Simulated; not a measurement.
Geometry relaxation, with input and output: SnH$_{3}$O (charge +1)

The run: geometry relaxation of SnH$_{3}$O, charge +1, SMILES [OH][SnH2+]. Method and program: RKS PBE0-D4/def2-TZVP.

Figures and captions count atoms from 1; the log counts them from 0 in places.

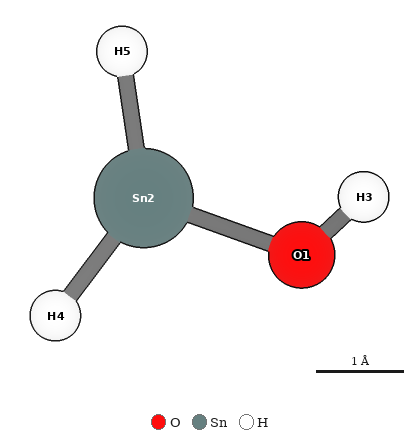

**Figure 1.** The starting structure (ball-and-stick view, seen on its broad side; atoms are numbered from 1 in the order of the input). Sticks mark near contacts.

Input file:
```yaml
crystal:
  periodic: [false, false, false]
  atoms:
    - { symbol: O, position_ang: [0.092796, -1.119948, 0.74606] }
    - { symbol: Sn, position_ang: [-0.255674, 0.49342, -0.285172] }
    - { symbol: H, position_ang: [1.021212, -1.443464, 0.778561] }
    - { symbol: H, position_ang: [-1.922159, 0.820517, -0.169802] }
    - { symbol: H, position_ang: [1.063815, 1.249484, -1.069648] }
total_charge: 1
basis:
  gaussian: { orbitals: def2-TZVP }
hamiltonian:
  xc: pbe0
  dispersion: d4
output:
  forces: true
relax:
  f_tol: 0.003
  max_steps: 120
```

Run as:
```bash
dft run input.yaml --threads 1 --pin off --max-ram 2560MiB --backend cpu --events-out ev --progress --plain --runs-dir out
```

The program's output:
```
The last accepted step is kept in [file] (removed where the run ends without a failure and the disk answers)
Engine: dft, aarch64-unknown-linux-gnu
Functional definition: PBE0
  parameter a = 0.25
  parameter kappa = 0.804
  parameter beta = 0.06672455060314922
  exchange = (1 - a)*pbe_x(kappa = kappa, mu = beta*pi^2/3) + a*exact_x
  correlation = pbe_c(beta = beta)
744 factors; their error is unknown
mean field evaluation 1: about -7900.0151 eV, gradient 1.0e2 eV
mean field evaluation 2: about -7714.1543 eV, gradient 2.1e2 eV
mean field evaluation 4: about -7916.8515 eV, gradient 2.2e1 eV
mean field evaluation 8: about -7917.7437 eV, gradient 1.3e-1 eV
mean field evaluation 16: about -7917.8237 eV, gradient 4.3e-4 eV
mean field -7917.82369028 eV, -290.9746537240 hartree, gradient 1.1e-5 eV, S^2 0.000000; 0 other end points of the search recorded, 0 dependent functions left out
the calculation of the forces begins
reference -7917.82371804 eV, -290.9746547442 hartree; 16, 16 occupied and 83, 83 virtual orbitals, 744 factors
relax step   1: F+E_penalty+E_count = -7917.86384794 eV  Δ(F+E_penalty+E_count) = +0.000e0 eV  max|allowed force component| = 8.717e-1 eV/Å  Δτ_max = 0.0000 Å  (27 SCF iters, accepted)
these checks for a lower state are left out or cut short: starts, cluster_reference, orbital_swaps, neighbouring_geometries, increment
744 factors; their error is unknown
mean field -7917.87340588 eV, -290.9764807386 hartree, gradient 2.3e-5 eV, S^2 0.000000; 0 other end points of the search recorded, 0 dependent functions left out
the calculation of the forces begins
reference -7917.87343315 eV, -290.9764817409 hartree; 16, 16 occupied and 83, 83 virtual orbitals, 744 factors
relax step   2: F+E_penalty+E_count = -7917.91397084 eV  Δ(F+E_penalty+E_count) = -5.012e-2 eV  max|allowed force component| = 2.899e-1 eV/Å  Δτ_max = 0.0671 Å  (29 SCF iters, accepted)
these checks for a lower state are left out or cut short: starts, cluster_reference, orbital_swaps, neighbouring_geometries, increment
744 factors; their error is unknown
mean field evaluation 32: about -7917.8783 eV, gradient 2.3e-5 eV
mean field -7917.87827852 eV, -290.9766598048 hartree, gradient 2.3e-5 eV, S^2 0.000000; 0 other end points of the search recorded, 0 dependent functions left out
the calculation of the forces begins
reference -7917.87830585 eV, -290.9766608092 hartree; 16, 16 occupied and 83, 83 virtual orbitals, 744 factors
relax step   3: F+E_penalty+E_count = -7917.91879087 eV  Δ(F+E_penalty+E_count) = -4.820e-3 eV  max|allowed force component| = 6.613e-2 eV/Å  Δτ_max = 0.0136 Å  (29 SCF iters, accepted)
these checks for a lower state are left out or cut short: starts, cluster_reference, orbital_swaps, neighbouring_geometries, increment
744 factors; their error is unknown
mean field -7917.87888658 eV, -290.9766821506 hartree, gradient 2.3e-5 eV, S^2 0.000000; 0 other end points of the search recorded, 0 dependent functions left out
the calculation of the forces begins
reference -7917.87891395 eV, -290.9766831564 hartree; 16, 16 occupied and 83, 83 virtual orbitals, 744 factors
relax step   4: F+E_penalty+E_count = -7917.91940950 eV  Δ(F+E_penalty+E_count) = -6.186e-4 eV  max|allowed force component| = 2.669e-2 eV/Å  Δτ_max = 0.0132 Å  (29 SCF iters, accepted)
these checks for a lower state are left out or cut short: starts, cluster_reference, orbital_swaps, neighbouring_geometries, increment
744 factors; their error is unknown
mean field -7917.87896145 eV, -290.9766849022 hartree, gradient 2.3e-5 eV, S^2 0.000000; 0 other end points of the search recorded, 0 dependent functions left out
the calculation of the forces begins
reference -7917.87898883 eV, -290.9766859084 hartree; 16, 16 occupied and 83, 83 virtual orbitals, 744 factors
relax step   5: F+E_penalty+E_count = -7917.91947491 eV  Δ(F+E_penalty+E_count) = -6.542e-5 eV  max|allowed force component| = 8.358e-3 eV/Å  Δτ_max = 0.0108 Å  (29 SCF iters, accepted)
these checks for a lower state are left out or cut short: starts, cluster_reference, orbital_swaps, neighbouring_geometries, increment
744 factors; their error is unknown
mean field -7917.87897589 eV, -290.9766854327 hartree, gradient 2.3e-5 eV, S^2 0.000000; 0 other end points of the search recorded, 0 dependent functions left out
the calculation of the forces begins
reference -7917.87900326 eV, -290.9766864388 hartree; 16, 16 occupied and 83, 83 virtual orbitals, 744 factors
relax step   6: F+E_penalty+E_count = -7917.91949397 eV  Δ(F+E_penalty+E_count) = -1.906e-5 eV  max|allowed force component| = 8.475e-4 eV/Å  Δτ_max = 0.0035 Å  (30 SCF iters, accepted)
744 factors; their error is unknown
mean field evaluation 64: about -7913.1761 eV, gradient 4.3e1 eV
```

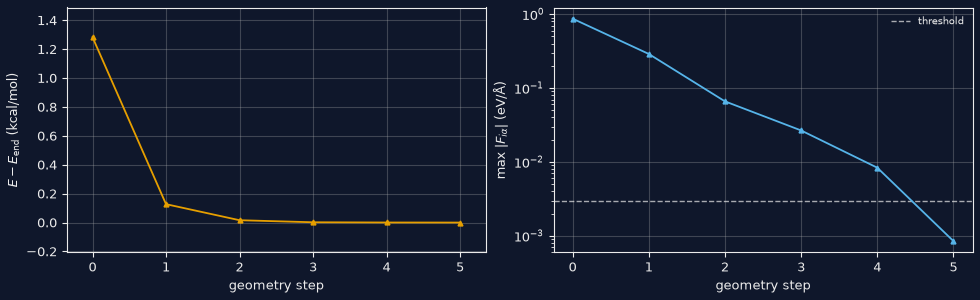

**Figure 2.** Progress of the relaxation, step by step (the first geometry is step 0 here and step 1 in the log).

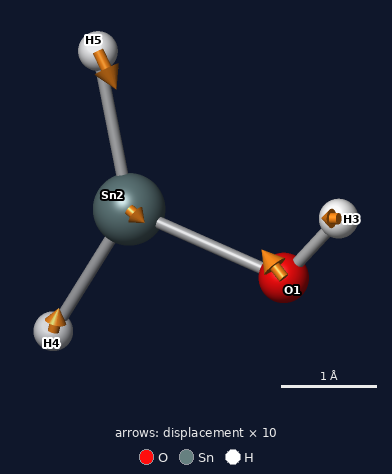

**Figure 3.** The starting structure with the displacements as orange arrows, magnified 10 times (ball-and-stick view, seen at a tilt). The two geometries are laid on each other by the best rigid fit. Over 5 geometry steps the energy falls by 1.28 kcal/mol. Largest force component: 0.87 eV/Å at the start, 0.00085 eV/Å at the end. The atom that moves furthest after the best rigid fit is H5 (0.045 Å). By element the largest moves are H 0.045 Å, O 0.039 Å, Sn 0.023 Å. Distances before and after: O1–Sn2 1.946 → 1.891 Å, Sn2–H5 1.711 → 1.684 Å, Sn2–H4 1.702 → 1.677 Å, O1–H3 0.984 → 0.966 Å. Among the angles that change: Sn2–O1–H3 117.3° → 119.6°. (Atoms are counted from 1 in the order of the input.)

```
mean field -7917.87897589 eV, -290.9766854327 hartree, gradient 2.3e-5 eV, S^2 0.000000; 1 other end points of the search recorded, 0 dependent functions left out
the calculation of the forces begins
reference -7917.87900326 eV, -290.9766864388 hartree; 16, 16 occupied and 83, 83 virtual orbitals, 744 factors
Total energy: -7917.91952135 eV, -290.9781754510 hartree
Atom 0 at     0.105801    -1.091031     0.723847 Å, force     0.000157    -0.000441     0.000112 eV/Å
Atom 1 at    -0.258489     0.475193    -0.272021 Å, force    -0.000848     0.000401    -0.000261 eV/Å
Atom 2 at     1.010074    -1.427501     0.769740 Å, force     0.000029     0.000005     0.000155 eV/Å
Atom 3 at    -1.896062     0.822346    -0.176464 Å, force     0.000654    -0.000014    -0.000005 eV/Å
Atom 4 at     1.038666     1.221002    -1.045102 Å, force     0.000007     0.000048    -0.000001 eV/Å
Dipole moment:     0.209338     0.300194    -0.247657 e Å
```

Trajectory as extended XYZ (Å, eV, eV/Å), 6 frames, from step=1 to step=6:
```
5
Properties=species:S:1:pos:R:3:forces:R:3 step=1 energy=-7917.86385
O     0.0928   -1.1199    0.7461    0.5570   0.8059  -0.6635
Sn   -0.2557    0.4934   -0.2852    0.1355  -0.8717   0.5683
H     1.0212   -1.4435    0.7786   -0.7585   0.2782  -0.0362
H    -1.9222    0.8205   -0.1698    0.3572  -0.0373  -0.0473
H     1.0638    1.2495   -1.0696   -0.2912  -0.1752   0.1787
5
Properties=species:S:1:pos:R:3:forces:R:3 step=2 energy=-7917.91397
O     0.0973   -1.0964    0.7293    0.2899   0.0084  -0.0650
Sn   -0.2607    0.4733   -0.2702   -0.0397  -0.1602   0.1171
H     1.0172   -1.4067    0.7540   -0.2428   0.0062   0.0455
H    -1.8845    0.8252   -0.1808   -0.1961   0.0441   0.0100
H     1.0307    1.2046   -1.0323    0.1888   0.1016  -0.1076
5
Properties=species:S:1:pos:R:3:forces:R:3 step=3 energy=-7917.91879
O     0.1031   -1.0954    0.7271    0.0661   0.0369  -0.0383
Sn   -0.2622    0.4726   -0.2696   -0.0162  -0.0252   0.0208
H     1.0158   -1.4134    0.7592   -0.0495  -0.0268   0.0281
H    -1.8978    0.8265   -0.1788   -0.0101   0.0019   0.0005
H     1.0411    1.2097   -1.0379    0.0097   0.0132  -0.0111
5
Properties=species:S:1:pos:R:3:forces:R:3 step=4 energy=-7917.91941
O     0.1065   -1.0906    0.7234    0.0089   0.0005  -0.0022
Sn   -0.2618    0.4758   -0.2718    0.0267  -0.0132   0.0035
H     1.0125   -1.4238    0.7667   -0.0183   0.0044   0.0008
H    -1.8985    0.8235   -0.1767   -0.0071   0.0019   0.0002
H     1.0413    1.2151   -1.0416   -0.0101   0.0064  -0.0023
5
Properties=species:S:1:pos:R:3:forces:R:3 step=5 energy=-7917.91947
O     0.1054   -1.0918    0.7242   -0.0045   0.0052  -0.0024
Sn   -0.2572    0.4746   -0.2720   -0.0047   0.0056  -0.0026
H     1.0092   -1.4289    0.7711    0.0084  -0.0033   0.0003
H    -1.8948    0.8223   -0.1765    0.0010  -0.0011   0.0004
H     1.0374    1.2238   -1.0468   -0.0002  -0.0064   0.0043
5
Properties=species:S:1:pos:R:3:forces:R:3 step=6 energy=-7917.91949
O     0.1058   -1.0910    0.7238    0.0002  -0.0004   0.0001
Sn   -0.2585    0.4752   -0.2720   -0.0008   0.0004  -0.0003
H     1.0101   -1.4275    0.7697    0.0000   0.0000   0.0002
H    -1.8961    0.8223   -0.1765    0.0007   0.0000   0.0000
H     1.0387    1.2210   -1.0451    0.0000   0.0000   0.0000
```

Results in brief:

```tsv
quantity	value
outcome	converged
total energy	−7917.9195 eV
mean-field energy	−7917.8790 eV
largest force (length of the vector) at the end	0.001 eV/Å
hardware	1 thread of Arm Neoverse N1, 98 GiB of memory available, shared host
wall time	26 s
peak memory	0.15 GiB
```
